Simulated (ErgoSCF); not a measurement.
**One shape, several levels: AlH2O (SMILES [O][AlH2])**

Aim: a comparison of 6 runs (UHF/STO-3G, UHF/def2-SVP, UBP86/6-31G, UB3LYP/6-31G*, UPBE0/def2-SVP, UCAM-B3LYP/def2-TZVP) of AlH2O. 

The calculation is run with ErgoSCF 3.8.

3 further runs of the same task are left out: 3 that didn't finish.

## (1) The system as given

AlH2O: 4 atoms, total charge 0, spin state doublet. SMILES: `[O][AlH2]`. The shape is that of a PBE0-D4/def2-TZVP optimisation.

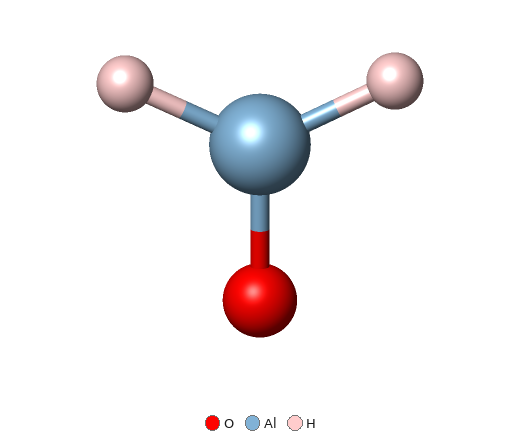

The structure, seen from a chosen angle (oxygen red, aluminium light blue, hydrogen pink).

## (2) A single-point energy at UHF/STO-3G (run 1)

Contents of ergo.in:

```
# HF on AlH2O
set_nthreads("env")
molecule_inline Angstrom
O        0.062600      -0.856300       1.401400
Al       0.011300       0.029900      -0.080400
H       -1.149600      -0.360800      -1.076000
H        1.131100       1.126800      -0.265300
EOF
spin_polarization = 1
scf.use_diagonalization = 1
scf.output_mulliken_pop = 1
basis = "STO-3G"
tmpdir = "."
scf.max_number_of_iterations = 120
run "HF"
```

The basis set STO-3G is read from a file made from the Basis Set Exchange's data (not shown).

On the command line:

```console
$ ergo ergo.in
```

Output:

```text
[...]
INSC SCF_general constructor, number of basis functions: 16
[...]
INSC Energy   1 =       -269.85758988035
[...]
INDE E_LUMO =          0.33802532481
[...]
INSC Energy  17 =       -314.00428352158  ( diff     -0.000000000128921 )
[...]
RESC CONVERGED after  17 iterations.
RESC FINAL ENERGY:       -314.00428352158
RESC FINAL <S2> =          0.75620056329
[...]
INSC SCF: dipole_moment_x [atomic units] =      -0.01389169
INSC SCF: dipole_moment_y [atomic units] =       0.24259019
INSC SCF: dipole_moment_z [atomic units] =      -0.40587421
[...]
```

Wall time 1.1 s (1 thread of Arm Neoverse V2, shared host); peak memory 0.26 GiB.

## (3) The energy at UHF/def2-SVP (run 2)

Contents of geom.xyz:

```xyz
4
AlH2O
O      0.062600    -0.856300     1.401400
Al     0.011300     0.029900    -0.080400
H     -1.149600    -0.360800    -1.076000
H      1.131100     1.126800    -0.265300
```

Contents of ergo.in:

```
set_nthreads("env")
scf.output_mulliken_pop = 1
scf.max_number_of_iterations = 120
basis = "def2-SVP"
spin_polarization = 1
charge = 0
tmpdir = "."
scf.use_diagonalization = 1
molecule "geom.xyz"
run "HF"
```

The basis set def2-SVP is read from a file made from the Basis Set Exchange's data (not shown).

On the command line:

```console
$ ergo ergo.in
```

Output:

```text
[...]
INSC SCF_general constructor, number of basis functions: 42
[...]
INSC Energy   1 =       -136.98987926650
[...]
INDE E_LUMO =          0.05819133819
[...]
INSC Energy  19 =       -317.78435605431  ( diff     -0.000000000006594 )
[...]
RESC CONVERGED after  19 iterations.
RESC FINAL ENERGY:       -317.78435605431
RESC FINAL <S2> =          0.75655740652
[...]
INSC SCF: dipole_moment_x [atomic units] =      -0.01994958
INSC SCF: dipole_moment_y [atomic units] =       0.34757335
INSC SCF: dipole_moment_z [atomic units] =      -0.58141598
[...]
```

It took 5.7 s on 1 thread of Arm Neoverse V2, shared host; peak memory 0.26 GiB.

Runs 3 to 5 aren't shown in full; the table further down has their settings and results.

## (4) A single-point energy at UCAM-B3LYP/def2-TZVP (run 6)

Contents of molecule.xyz:

```xyz
4

O      0.062600    -0.856300     1.401400
Al     0.011300     0.029900    -0.080400
H     -1.149600    -0.360800    -1.076000
H      1.131100     1.126800    -0.265300
```

Contents of ergo.in:

```
set_nthreads(1)
molecule "molecule.xyz"
XC.radint = 1e-11
scf.output_mulliken_pop = 1
scf.use_diagonalization = 1
scf.max_number_of_iterations = 120
XC.angint = 41
spin_polarization = 1
tmpdir = "."
basis = "def2-TZVP"
XC.sparse_mode = 0
run "Camb3lyp"
```

The basis set def2-TZVP is read from a file made from the Basis Set Exchange's data (not shown).

On the command line:

```console
$ ergo < ergo.in
```

Output:

```text
[...]
INSC SCF_general constructor, number of basis functions: 80
[...]
INSC Energy   1 =       -105.81957590703
[...]
INDE E_LUMO =         -0.11498751467
[...]
INSC Energy  18 =       -318.82369546747  ( diff     -0.000000000004775 )
[...]
RESC CONVERGED after  18 iterations.
RESC FINAL ENERGY:       -318.82369546747
RESC FINAL <S2> =          0.75419973292
[...]
INSC SCF: dipole_moment_x [atomic units] =      -0.02010311
INSC SCF: dipole_moment_y [atomic units] =       0.34956316
INSC SCF: dipole_moment_z [atomic units] =      -0.58467867
[...]
```

Wall time 61 s (1 thread of Arm Neoverse V2, shared host); peak memory 0.26 GiB.

## (5) All runs side by side

| run | level | integration grid | radint | energy (Eh) | dipole moment (D) | ⟨S²⟩ | wall time |
| --- | --- | --- | --- | --- | --- | --- | --- |
| 1 | UHF/STO-3G | – | – | -314.004284 | 1.20 | 0.756 | 1.1 s |
| 2 | UHF/def2-SVP | – | – | -317.784356 | 1.72 | 0.757 | 5.7 s |
| 3 | UBP86/6-31G | Turbo | 1e-11 | -318.761342 | 2.24 | 0.755 | 4.2 s |
| 4 | UB3LYP/6-31G* (spherical functions) | Turbo | 1e-11 | -318.801002 | 1.72 | 0.754 | 7.8 s |
| 5 | UPBE0/def2-SVP | Turbo | 1e-11 | -318.457700 | 1.64 | 0.755 | 9.9 s |
| 6 | UCAM-B3LYP/def2-TZVP | Turbo | 1e-11 | -318.823695 | 1.73 | 0.754 | 61 s |

## (6) Summary of results

| quantity | value |
| --- | --- |
| run 6: total energy | -318.82370 Eh |
| run 6: dipole moment | 1.73 D |
| run 6: ⟨S²⟩ | 0.754 |

In words: The dipole moment (its size) runs from 1.20 D (UHF/STO-3G) to 2.24 D (UBP86/6-31G). The two ends differ in method and basis. Totals of different functionals can't be ranked against each other. In run 1 the basis is minimal, so the values are rough. All runs together took 89 s, the longest 61 s.
